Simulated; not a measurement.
**Single-point calculation, with input and output: CH₃F₃Si (charge +1)**

System: CH₃F₃Si, charge +1, multiplicity 2.
Method: B3LYP/6-31G*, UKS.

The geometry is that of the parent species in another charge or spin state. The geometry comes from this level: PBE0-D4/def2-TZVP.

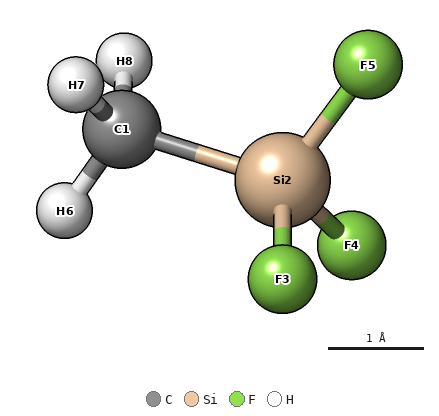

**Figure 1.** The structure (ball-and-stick view, seen at a tilt; atoms are numbered from 1 in the order of the input).

Input:
```yaml
crystal:
  periodic: [false, false, false]
  atoms:
    - {symbol: C, position_ang: [-0.805300, -0.182700, 0.524000]}
    - {symbol: Si, position_ang: [0.702800, 0.141500, -0.456400]}
    - {symbol: F, position_ang: [1.973400, -0.547200, 0.179200]}
    - {symbol: F, position_ang: [0.569400, -0.403000, -1.932400]}
    - {symbol: F, position_ang: [1.014000, 1.686000, -0.557800]}
    - {symbol: H, position_ang: [-1.002200, -1.255200, 0.579500]}
    - {symbol: H, position_ang: [-0.690300, 0.199900, 1.540100]}
    - {symbol: H, position_ang: [-1.669800, 0.303700, 0.067900]}
basis:
  gaussian: {orbitals: 6-31G_st_-spherical.json}
total_charge: 1
magnetization: {spin_polarized: true, initial_magnetization: 1}
hamiltonian: {xc: {name: B3LYP}}
accuracy: high
output: {orbitals: {seedname: orbitals}}
```

Run as:
```bash
dft run input.yaml --threads 1 --pin off --max-ram 3480MiB --events-out events.jsonl --progress --plain --runs-dir runs
```

What the program printed:
```
Functional definition: B3LYP
  name "B3LYP"
  parameter a0 = 0.2
  parameter ax = 0.72
  parameter ac = 0.81
  exchange = (1 - a0 - ax)*slater_x + ax*b88_x + a0*exact_x
  correlation = (1 - ac)*vwn_rpa_c + ac*lyp_c
1786 factors; integrals over basis functions are off by at most 3.9e-9 eV
mean field evaluation 1: about -17095.6557 eV, gradient 5.9e1 eV
mean field evaluation 2: about -17071.8578 eV, gradient 1.0e2 eV
mean field evaluation 4: about -17106.6357 eV, gradient 2.5e0 eV
mean field evaluation 8: about -17106.8495 eV, gradient 1.8e-1 eV
mean field evaluation 16: about -17106.8497 eV, gradient 1.1e-4 eV
mean field evaluation 32: about -17106.8214 eV, gradient 2.0e0 eV
mean field -17106.84965648 eV, -628.6651294366 hartree, gradient 3.1e-8 eV, S^2 0.753520; 4 other end points of the search recorded, 0 dependent functions left out
reference -17106.84969349 eV, -628.6651307964 hartree; 25, 24 occupied and 55, 56 virtual orbitals, 1786 factors
Total energy: -17106.84969349 eV, -628.6651307964 hartree
```

Key numbers:

```csv
quantity,value
outcome,converged
total energy,−628.665131 hartree
basis functions,80
⟨S²⟩,0.754
SCF solution under orbital rotations,stable
HOMO (either spin),−17.75 eV
LUMO (either spin),−15.45 eV
hardware,"1 thread of Arm Neoverse V1, 24 GiB of memory available, shared host"
wall time,15 s
peak memory,0.38 GiB
```
